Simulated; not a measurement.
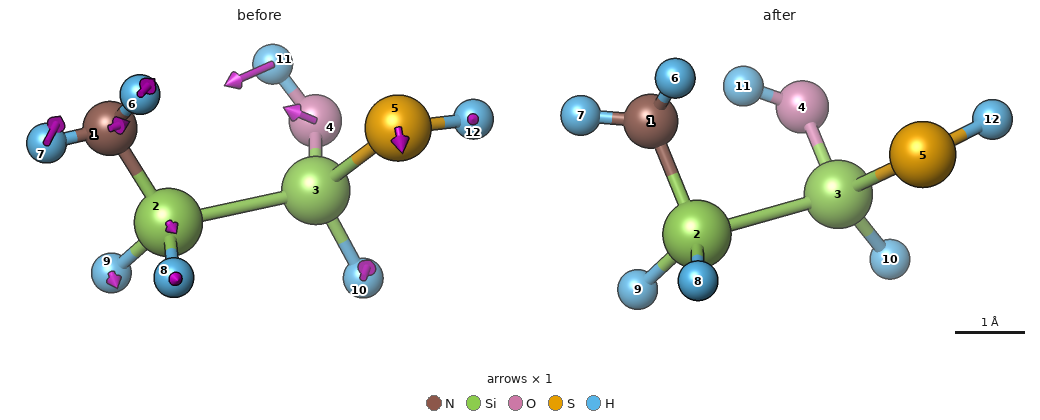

The structure of Si2NH7SO (coarse preliminary run) before (left) and after (right) a relaxation, at one scale. The purple arrows give the displacements, at their true length.

Style: ball-and-stick. Shown at a tilt.

The start comes from a force field.

Level of theory: RKS PBE-D4/def2-SVP. (force threshold 0.03 eV/Å; at most 200 steps)

> Describe what moved and what it gained.

Over 19 accepted moves (21 points after the start) the energy falls by 19.7 kcal/mol. Largest force component: 3.6 eV/Å at the start, 0.015 eV/Å at the end. The line search rejected the trial steps at points 10, 12 of the run, counted from 0. H11 moves most after the best rigid fit: 0.92 Å. Largest moves by element: H 0.92 Å, O 0.60 Å, S 0.44 Å, N 0.40 Å, Si 0.25 Å. Near-neighbour distances that change, for instance: N1–Si2 1.655 → 1.784 Å, Si3–O4 1.619 → 1.684 Å, N1–H6 1.091 → 1.027 Å, O4–H11 1.054 → 0.992 Å. Among the angles between lasting bonds that change: N1–Si2–Si3 112.4° → 95.5°, Si2–Si3–O4 113.3° → 98.6°, Si2–Si3–H10 110.6° → 121.7°. Among other motions, groups turn about Si3–O4 by about 20°.

Timing: the run behind this (12 atoms in its input) needed 29 s (wall time) on 4 threads of Arm Neoverse V2. The command was `dft run in.yaml --threads 4 --pin off --events-out ev --progress --plain --max-ram 10444MiB`. The host was shared, and the program was a development build.
